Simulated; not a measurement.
## Geometry relaxation, with input and output: CH₅FO₃Si (part 2 of 2)

CH₅FO₃Si, SMILES O[Si](O)(O)CF; RKS PBE-D4/STO-3G. It belongs to a series of runs on one base structure; here: end point A relaxed.

Geometry of the input (Å):
```
O  -1.3821  -1.1198  -0.3897
Si -0.2529  -0.1358  0.2783
O  0.5551  -1.1174  1.3034
O  -0.9663  0.9700  1.2400
C  0.8589  0.6819  -1.0005
F  1.5453  -0.2504  -1.6733
H  -2.1868  -0.5873  -0.6999
H  0.9628  -1.9120  0.8940
H  -0.9286  0.7941  2.2335
H  0.2813  1.2736  -1.6814
H  1.5787  1.3461  -0.4838
```

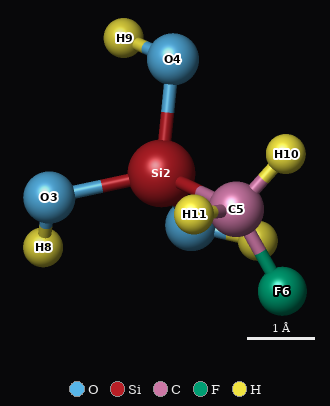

Fig. 1: The geometry at step 21 of the log (ball-and-stick view, seen at a tilt; atoms are numbered from 1 in the order of the input).

### Trajectory as extended XYZ, continued
```
11
Properties=species:S:1:pos:R:3:forces:R:3 step=10 energy=-17610.59277
O    -1.3982   -1.2175   -0.1911    0.0283  -0.0030   0.0141
Si   -0.1637   -0.1535    0.3914    0.0026  -0.0257   0.0053
O     0.7375   -1.1639    1.4601   -0.0064  -0.0154  -0.0154
O    -0.7121    1.1912    1.3147   -0.0119   0.0078  -0.0039
C     0.8117    0.7311   -1.0349   -0.0411   0.0355   0.0126
F     1.3634   -0.1343   -2.0127   -0.0001   0.0041   0.0014
H    -1.7122   -0.7686   -1.0665   -0.0129  -0.0056  -0.0077
H     0.5251   -2.1077    1.0939   -0.0095   0.0185   0.0092
H    -1.1207    0.7455    2.1532    0.0027  -0.0024   0.0076
H     0.1136    1.4674   -1.5233    0.0297  -0.0025  -0.0078
H     1.6210    1.3532   -0.5642    0.0186  -0.0112  -0.0153
11
Properties=species:S:1:pos:R:3:forces:R:3 step=11 energy=-17610.58873 accepted=F
O    -1.3677   -1.2473   -0.1759   -0.0590   0.0765  -0.1903
Si   -0.1492   -0.1520    0.3807   -0.0400   0.0451  -0.0628
O     0.7769   -1.1582    1.4339   -0.2223  -0.6552  -0.1884
O    -0.7277    1.1852    1.2971   -0.0401   0.0000   0.0578
C     0.8177    0.7522   -1.0411    0.0132   0.0299   0.0162
F     1.3312   -0.1039   -2.0482   -0.0106   0.0175   0.0040
H    -1.7161   -0.8183   -1.0542    0.0912  -0.0810   0.2018
H     0.4293   -2.1105    1.1557    0.2399   0.6230   0.1955
H    -1.1206    0.7347    2.1426    0.0272   0.0277  -0.0475
H     0.1374    1.5233   -1.5027    0.0209  -0.0524   0.0405
H     1.6542    1.3378   -0.5673   -0.0204  -0.0311  -0.0268
11
Properties=species:S:1:pos:R:3:forces:R:3 step=12 energy=-17610.59512
O    -1.3725   -1.2375   -0.1932    0.0127   0.0024   0.0110
Si   -0.1571   -0.1519    0.3871   -0.0054  -0.0040   0.0161
O     0.7510   -1.1594    1.4534   -0.0029   0.0053  -0.0176
O    -0.7263    1.1892    1.3043   -0.0059   0.0015  -0.0178
C     0.8129    0.7418   -1.0366   -0.0032  -0.0152   0.0114
F     1.3268   -0.1213   -2.0379   -0.0030   0.0188   0.0010
H    -1.7036   -0.7930   -1.0643   -0.0130  -0.0071  -0.0117
H     0.4803   -2.1035    1.1289   -0.0016   0.0033   0.0071
H    -1.1191    0.7419    2.1494   -0.0016  -0.0061   0.0151
H     0.1265    1.5031   -1.5013    0.0149   0.0057   0.0005
H     1.6467    1.3336   -0.5692    0.0090  -0.0046  -0.0152
11
Properties=species:S:1:pos:R:3:forces:R:3 step=13 energy=-17610.59426 accepted=F
O    -1.3328   -1.2746   -0.1941   -0.0319   0.0603  -0.0650
Si   -0.1506   -0.1490    0.3783   -0.0066  -0.0025  -0.0217
O     0.7747   -1.1437    1.4429   -0.1467  -0.3978  -0.1031
O    -0.7615    1.1866    1.2794   -0.0503  -0.0721   0.1021
C     0.8193    0.7561   -1.0378    0.0647   0.0086  -0.0956
F     1.2537   -0.0923   -2.0943   -0.0622   0.1341   0.1416
H    -1.6952   -0.8446   -1.0623    0.0343  -0.0363   0.0711
H     0.4155   -2.0917    1.1889    0.1652   0.3978   0.1156
H    -1.1194    0.7380    2.1435    0.0442   0.0585  -0.1156
H     0.1592    1.5743   -1.4476    0.0762  -0.0804   0.0344
H     1.7026    1.2838   -0.5764   -0.0870  -0.0703  -0.0638
11
Properties=species:S:1:pos:R:3:forces:R:3 step=14 energy=-17610.59673
O    -1.3555   -1.2551   -0.1949    0.0032   0.0060   0.0081
Si   -0.1555   -0.1523    0.3836    0.0029  -0.0103   0.0126
O     0.7594   -1.1527    1.4506   -0.0016   0.0008  -0.0055
O    -0.7436    1.1890    1.2889   -0.0048  -0.0104  -0.0033
C     0.8158    0.7464   -1.0349   -0.0151   0.0016  -0.0143
F     1.2886   -0.1075   -2.0641    0.0028   0.0137   0.0015
H    -1.7014   -0.8140   -1.0619   -0.0101  -0.0050  -0.0130
H     0.4630   -2.0981    1.1523    0.0006   0.0189   0.0073
H    -1.1217    0.7452    2.1426   -0.0036  -0.0031   0.0087
H     0.1429    1.5362   -1.4712    0.0153  -0.0002   0.0070
H     1.6732    1.3058   -0.5703    0.0103  -0.0120  -0.0090
11
Properties=species:S:1:pos:R:3:forces:R:3 step=15 energy=-17610.59815
O    -1.3423   -1.2684   -0.1957   -0.0085   0.0044  -0.0041
Si   -0.1545   -0.1512    0.3799   -0.0204  -0.0053  -0.0104
O     0.7685   -1.1402    1.4501   -0.0107  -0.0289  -0.0117
O    -0.7619    1.1853    1.2799   -0.0073   0.0019   0.0014
C     0.8173    0.7498   -1.0368    0.0447   0.0279  -0.0151
F     1.2506   -0.0937   -2.0928   -0.0329   0.0291   0.0299
H    -1.6988   -0.8345   -1.0625    0.0120  -0.0061   0.0120
H     0.4507   -2.0868    1.1772    0.0158   0.0270   0.0154
H    -1.1290    0.7409    2.1387    0.0069  -0.0025  -0.0132
H     0.1638    1.5719   -1.4442    0.0271  -0.0323   0.0182
H     1.7011    1.2699   -0.5733   -0.0267  -0.0152  -0.0224
11
Properties=species:S:1:pos:R:3:forces:R:3 step=16 energy=-17610.59939
O    -1.3292   -1.2847   -0.1954   -0.0035   0.0160  -0.0203
Si   -0.1552   -0.1510    0.3762    0.0167   0.0172   0.0031
O     0.7747   -1.1265    1.4531   -0.0315  -0.0900  -0.0168
O    -0.7835    1.1843    1.2641   -0.0067  -0.0191   0.0116
C     0.8216    0.7554   -1.0337    0.0332   0.0206  -0.0971
F     1.1868   -0.0764   -2.1276   -0.0333   0.1015   0.1064
H    -1.6837   -0.8644   -1.0698    0.0127  -0.0074   0.0138
H     0.4414   -2.0765    1.2055    0.0358   0.0908   0.0271
H    -1.1375    0.7408    2.1289   -0.0021   0.0101  -0.0100
H     0.1894    1.6153   -1.3989    0.0697  -0.0739   0.0321
H     1.7407    1.2267   -0.5816   -0.0910  -0.0658  -0.0500
11
Properties=species:S:1:pos:R:3:forces:R:3 step=17 energy=-17610.60073
O    -1.3186   -1.2919   -0.1960   -0.0028   0.0102  -0.0054
Si   -0.1543   -0.1494    0.3782   -0.0181   0.0015  -0.0198
O     0.7778   -1.1162    1.4613   -0.0253  -0.0620  -0.0116
O    -0.7963    1.1847    1.2588    0.0010  -0.0240   0.0004
C     0.8192    0.7556   -1.0343    0.0870   0.0451  -0.1155
F     1.1354   -0.0616   -2.1559   -0.0547   0.1219   0.1593
H    -1.6630   -0.8815   -1.0789    0.0128  -0.0035   0.0083
H     0.4444   -2.0679    1.2222    0.0286   0.0750   0.0163
H    -1.1545    0.7412    2.1219    0.0020   0.0084  -0.0066
H     0.2115    1.6470   -1.3671    0.0747  -0.1139   0.0464
H     1.7638    1.1829   -0.5895   -0.1051  -0.0586  -0.0718
11
Properties=species:S:1:pos:R:3:forces:R:3 step=18 energy=-17610.60269
O    -1.3101   -1.2992   -0.1976   -0.0028   0.0163  -0.0201
Si   -0.1567   -0.1477    0.3807   -0.0049   0.0057   0.0072
O     0.7746   -1.1023    1.4757   -0.0161  -0.0070  -0.0027
O    -0.8128    1.1865    1.2507    0.0056  -0.0306  -0.0038
C     0.8187    0.7551   -1.0308    0.0875   0.0646  -0.1560
F     1.0664   -0.0446   -2.1833   -0.0505   0.1391   0.1894
H    -1.6317   -0.9048   -1.0966    0.0163  -0.0089   0.0169
H     0.4563   -2.0569    1.2332    0.0109   0.0202   0.0071
H    -1.1710    0.7463    2.1155    0.0021   0.0057  -0.0058
H     0.2369    1.6790   -1.3213    0.0996  -0.1380   0.0423
H     1.7946    1.1316   -0.6057   -0.1476  -0.0674  -0.0743
11
Properties=species:S:1:pos:R:3:forces:R:3 step=19 energy=-17610.60516
O    -1.2998   -1.3060   -0.2004   -0.0106   0.0192  -0.0424
Si   -0.1591   -0.1452    0.3846   -0.0251   0.0106  -0.0024
O     0.7694   -1.0863    1.4936   -0.0077   0.0201   0.0039
O    -0.8306    1.1882    1.2435    0.0097  -0.0310  -0.0046
C     0.8148    0.7549   -1.0289    0.1215   0.0788  -0.1697
F     0.9869   -0.0226   -2.2115   -0.0463   0.1582   0.2264
H    -1.5916   -0.9311   -1.1185    0.0283  -0.0158   0.0403
H     0.4701   -2.0452    1.2465    0.0015  -0.0005  -0.0010
H    -1.1876    0.7511    2.1101    0.0009   0.0032   0.0003
H     0.2710    1.7152   -1.2745    0.1035  -0.1787   0.0451
H     1.8216    1.0700   -0.6239   -0.1758  -0.0640  -0.0959
11
Properties=species:S:1:pos:R:3:forces:R:3 step=20 energy=-17610.60826
O    -1.2890   -1.3118   -0.2046   -0.0183   0.0289  -0.0752
Si   -0.1628   -0.1413    0.3888   -0.0062   0.0057   0.0063
O     0.7619   -1.0686    1.5126   -0.0079   0.0162   0.0087
O    -0.8500    1.1897    1.2378    0.0098  -0.0243  -0.0068
C     0.8130    0.7541   -1.0259    0.1283   0.0926  -0.2077
F     0.9008    0.0035   -2.2372   -0.0348   0.1818   0.2804
H    -1.5438   -0.9598   -1.1433    0.0399  -0.0236   0.0650
H     0.4815   -2.0319    1.2603    0.0020  -0.0001  -0.0001
H    -1.2039    0.7552    2.1069    0.0011   0.0004  -0.0003
H     0.3075    1.7468   -1.2232    0.1213  -0.2068   0.0326
H     1.8503    1.0070   -0.6516   -0.2352  -0.0708  -0.1028
11
Properties=species:S:1:pos:R:3:forces:R:3 step=21 energy=-17610.61289
O    -1.2770   -1.3155   -0.2102   -0.0257   0.0343  -0.1100
Si   -0.1656   -0.1370    0.3949   -0.0225   0.0196  -0.0109
O     0.7543   -1.0519    1.5327   -0.0072   0.0120   0.0101
O    -0.8684    1.1918    1.2335    0.0102  -0.0315  -0.0011
C     0.8072    0.7544   -1.0236    0.1697   0.0854  -0.2271
F     0.8079    0.0335   -2.2580   -0.0240   0.1965   0.3240
H    -1.4853   -0.9896   -1.1708    0.0567  -0.0272   0.0983
H     0.4912   -2.0191    1.2757    0.0039   0.0087  -0.0003
H    -1.2206    0.7590    2.1041   -0.0010   0.0034   0.0042
H     0.3504    1.7789   -1.1754    0.1157  -0.2447   0.0316
H     1.8712    0.9385   -0.6822   -0.2760  -0.0566  -0.1186
11
Properties=species:S:1:pos:R:3:forces:R:3 step=22 energy=-17610.62052
O    -1.2702   -1.3078   -0.2254   -0.0150   0.0322  -0.0669
Si   -0.1698   -0.1317    0.4029   -0.0072   0.0208   0.0058
O     0.7413   -1.0431    1.5506   -0.0084   0.0142   0.0116
O    -0.8801    1.1925    1.2411    0.0108  -0.0162  -0.0065
C     0.7997    0.7508   -1.0231    0.1195   0.0664  -0.1422
F     0.7506    0.0358   -2.2577   -0.0238   0.1383   0.2329
H    -1.4228   -0.9925   -1.1989    0.0347  -0.0328   0.0289
H     0.4973   -2.0113    1.2795    0.0082   0.0009   0.0017
H    -1.2198    0.7604    2.1168   -0.0017  -0.0027   0.0068
H     0.3661    1.7853   -1.1593    0.0863  -0.1825   0.0230
H     1.8732    0.9047   -0.7058   -0.2035  -0.0385  -0.0950
11
Properties=species:S:1:pos:R:3:forces:R:3 step=23 energy=-17610.64454
O    -1.2661   -1.2759   -0.2653   -0.0041   0.1678  -0.6369
Si   -0.1825   -0.1177    0.4263    0.0047   0.0131  -0.0621
O     0.7006   -1.0265    1.5987   -0.0343  -0.1037  -0.0313
O    -0.8989    1.2007    1.2643   -0.0118  -0.0175   0.0241
C     0.7792    0.7424   -1.0167    0.0936   0.0029  -0.0367
F     0.6027    0.0374   -2.2466   -0.0788   0.0622   0.1781
H    -1.2491   -1.0179   -1.2843    0.1107  -0.1264   0.6019
H     0.5161   -1.9972    1.2823    0.0345   0.1082   0.0482
H    -1.2119    0.7703    2.1509   -0.0012   0.0105  -0.0016
H     0.3995    1.7972   -1.1196    0.0361  -0.0686  -0.0127
H     1.8756    0.8301   -0.7695   -0.1495  -0.0485  -0.0710
11
Properties=species:S:1:pos:R:3:forces:R:3 step=24 energy=-17610.70548
O    -1.2514   -1.2397   -0.3154    0.2206   0.2618  -0.9018
Si   -0.1912   -0.1022    0.4489   -0.1099  -0.1077  -0.1054
O     0.6679   -1.0167    1.6359   -0.0088  -0.1163  -0.0398
O    -0.9210    1.2065    1.2886   -0.0125  -0.0115   0.0292
C     0.7590    0.7378   -1.0094    0.1587  -0.0321  -0.0062
F     0.4430    0.0321   -2.2207   -0.1525   0.0226   0.3200
H    -1.0628   -1.0274   -1.3420    0.1044  -0.0224   0.8305
H     0.5287   -1.9848    1.2867    0.0267   0.1531   0.0612
H    -1.2192    0.7742    2.1793    0.0049   0.0078  -0.0068
H     0.4366    1.8128   -1.0944    0.0604  -0.1127  -0.0428
H     1.8758    0.7504   -0.8368   -0.2920  -0.0426  -0.1381
11
Properties=species:S:1:pos:R:3:forces:R:3 step=25 energy=-17610.83332
O    -1.2097   -1.2041   -0.3833    0.3459   0.2348  -0.4450
Si   -0.1983   -0.0893    0.4760   -0.3335  -0.3698  -0.2495
O     0.6455   -1.0097    1.6700    0.0258  -0.0495   0.0042
O    -0.9528    1.2074    1.3119    0.0179   0.0091   0.0208
C     0.7378    0.7270   -0.9997    0.2871   0.1258   0.0380
F     0.2777    0.0220   -2.1760   -0.1153  -0.0608   0.2761
H    -0.8755   -0.9934   -1.3762    0.1136   0.2400   0.5280
H     0.5374   -1.9724    1.2977    0.0128   0.1263   0.0431
H    -1.2407    0.7719    2.2042    0.0135  -0.0010  -0.0058
H     0.4792    1.8198   -1.0831    0.0466  -0.2083  -0.0779
H     1.8648    0.6637   -0.9210   -0.4143  -0.0464  -0.1319
11
Properties=species:S:1:pos:R:3:forces:R:3 step=26 energy=-17610.83043 accepted=F
O    -1.1495   -1.1871   -0.4580    0.2727   0.3264   0.2576
Si   -0.2105   -0.0963    0.4996   -0.5828  -0.6511  -0.2856
O     0.6394   -1.0048    1.6981    0.0353   0.0267   0.0492
O    -0.9805    1.1978    1.3253    0.0467   0.0641   0.0541
C     0.7185    0.7112   -0.9822    0.3018   0.1601   0.0388
F     0.1664   -0.0354   -2.1077    0.7106   0.7099  -0.6434
H    -0.7473   -0.8510   -1.4023   -0.4862  -0.4378   0.6744
H     0.5515   -1.9636    1.3154    0.0200   0.0440   0.0291
H    -1.2530    0.7654    2.2236    0.0068   0.0004   0.0093
H     0.4918    1.8025   -1.1103   -0.0381  -0.1680  -0.0984
H     1.8385    0.6042   -0.9809   -0.2868  -0.0748  -0.0852
11
Properties=species:S:1:pos:R:3:forces:R:3 step=27 energy=-17610.88822
O    -1.1935   -1.1993   -0.4268    0.0142  -0.0690  -0.3856
Si   -0.2365   -0.1152    0.4791    0.3710   0.3592  -0.0483
O     0.6355   -0.9893    1.6878   -0.0599  -0.0558  -0.0360
O    -0.9740    1.1924    1.3153   -0.0417  -0.0387   0.0181
C     0.7326    0.7223   -0.9945   -0.1588  -0.2227   0.2243
F     0.2343    0.0202   -2.1608   -0.1264  -0.0831   0.0726
H    -0.8200   -0.9243   -1.3868    0.0541   0.1076   0.1364
H     0.5692   -1.9582    1.3273    0.0325   0.0281   0.0428
H    -1.2288    0.7658    2.2219   -0.0073   0.0196   0.0138
H     0.4985    1.8135   -1.0923    0.0269  -0.0448  -0.0231
H     1.8480    0.6152   -0.9496   -0.1046  -0.0004  -0.0150
11
Properties=species:S:1:pos:R:3:forces:R:3 step=28 energy=-17610.89970
O    -1.1578   -1.1908   -0.4643   -0.0963  -0.0727  -0.0313
Si   -0.2390   -0.1122    0.4888    0.0653  -0.0154  -0.1226
O     0.6260   -0.9751    1.7111   -0.0421  -0.0331  -0.0228
O    -0.9999    1.1840    1.3257    0.0002  -0.0031  -0.0202
C     0.7174    0.7001   -0.9917    0.0220   0.1067   0.0358
F     0.1912    0.0241   -2.1678    0.0371   0.0575   0.1040
H    -0.7811   -0.8578   -1.4060   -0.0818  -0.1092   0.0989
H     0.6023   -1.9446    1.3471    0.0122   0.0591   0.0087
H    -1.2352    0.7603    2.2394    0.0257  -0.0068  -0.0233
H     0.5159    1.7952   -1.0943    0.0261   0.0172  -0.0062
H     1.8256    0.5598   -0.9674    0.0318  -0.0002  -0.0210
11
Properties=species:S:1:pos:R:3:forces:R:3 step=29 energy=-17610.90530
O    -1.1698   -1.2025   -0.4539    0.0266   0.0344  -0.0169
Si   -0.2370   -0.1132    0.4809    0.0156  -0.0037   0.0306
O     0.6210   -0.9756    1.7071   -0.0169  -0.0185  -0.0112
O    -0.9995    1.1833    1.3137   -0.0079  -0.0008   0.0048
C     0.7243    0.7097   -0.9862   -0.0393  -0.0169  -0.0055
F     0.1899    0.0309   -2.1540    0.0066   0.0111  -0.0537
H    -0.7976   -0.8801   -1.3982   -0.0198  -0.0253   0.0214
H     0.6053   -1.9428    1.3386    0.0098   0.0239   0.0132
H    -1.2310    0.7606    2.2284    0.0042   0.0002  -0.0082
H     0.5270    1.8059   -1.0888    0.0012   0.0044   0.0183
H     1.8328    0.5669   -0.9670    0.0200  -0.0088   0.0071
11
Properties=species:S:1:pos:R:3:forces:R:3 step=30 energy=-17610.90577
O    -1.1685   -1.2031   -0.4534    0.0084   0.0120  -0.0105
Si   -0.2364   -0.1132    0.4811    0.0105  -0.0148   0.0038
O     0.6193   -0.9742    1.7096   -0.0141   0.0053  -0.0008
O    -1.0015    1.1830    1.3115   -0.0034   0.0012   0.0004
C     0.7236    0.7077   -0.9872   -0.0069   0.0022  -0.0109
F     0.1870    0.0371   -2.1590   -0.0047   0.0053   0.0089
H    -0.7998   -0.8814   -1.3983   -0.0048  -0.0056   0.0027
H     0.6111   -1.9401    1.3394    0.0083   0.0008   0.0040
H    -1.2323    0.7608    2.2265    0.0011  -0.0001   0.0010
H     0.5307    1.8056   -1.0816    0.0044  -0.0025   0.0015
H     1.8321    0.5607   -0.9680    0.0013  -0.0037  -0.0001
11
Properties=species:S:1:pos:R:3:forces:R:3 step=31 energy=-17610.90600
O    -1.1667   -1.2045   -0.4550   -0.0052  -0.0030   0.0069
Si   -0.2369   -0.1143    0.4809    0.0043  -0.0125  -0.0064
O     0.6154   -0.9715    1.7139   -0.0087   0.0041   0.0008
O    -1.0055    1.1815    1.3089   -0.0012  -0.0002   0.0012
C     0.7235    0.7063   -0.9872    0.0034   0.0052  -0.0097
F     0.1798    0.0442   -2.1606    0.0013   0.0068   0.0159
H    -0.8014   -0.8802   -1.3998    0.0019   0.0044  -0.0069
H     0.6213   -1.9364    1.3413    0.0056  -0.0006   0.0024
H    -1.2335    0.7604    2.2251   -0.0003   0.0006   0.0019
H     0.5381    1.8060   -1.0760    0.0034  -0.0042  -0.0036
H     1.8313    0.5514   -0.9710   -0.0044  -0.0006  -0.0024
11
Properties=species:S:1:pos:R:3:forces:R:3 step=32 energy=-17610.90611
O    -1.1675   -1.2048   -0.4573    0.0003  -0.0001  -0.0022
Si   -0.2379   -0.1162    0.4802   -0.0020   0.0055   0.0044
O     0.6074   -0.9692    1.7206    0.0016   0.0003  -0.0052
O    -1.0074    1.1791    1.3081   -0.0055   0.0064  -0.0032
C     0.7240    0.7055   -0.9876    0.0115  -0.0032   0.0017
F     0.1751    0.0492   -2.1613   -0.0070  -0.0035  -0.0050
H    -0.8044   -0.8768   -1.4019    0.0000  -0.0014   0.0009
H     0.6347   -1.9320    1.3442    0.0026  -0.0045   0.0001
H    -1.2343    0.7578    2.2244    0.0005  -0.0008   0.0017
H     0.5450    1.8063   -1.0745   -0.0012  -0.0008   0.0054
H     1.8308    0.5441   -0.9742   -0.0008   0.0022   0.0015
```

### Key numbers

| quantity | value |
| --- | --- |
| outcome | converged |
| total energy | −17610.9061 eV |
| mean-field energy | −17610.6823 eV |
| largest force (length of the vector) at the end | 0.012 eV/Å |
| wall time | 60 s |
| peak memory | 0.16 GiB |

Hardware used: one thread of Intel Xeon 6975P-C (Granite Rapids). The host was shared, and the program was a development build.
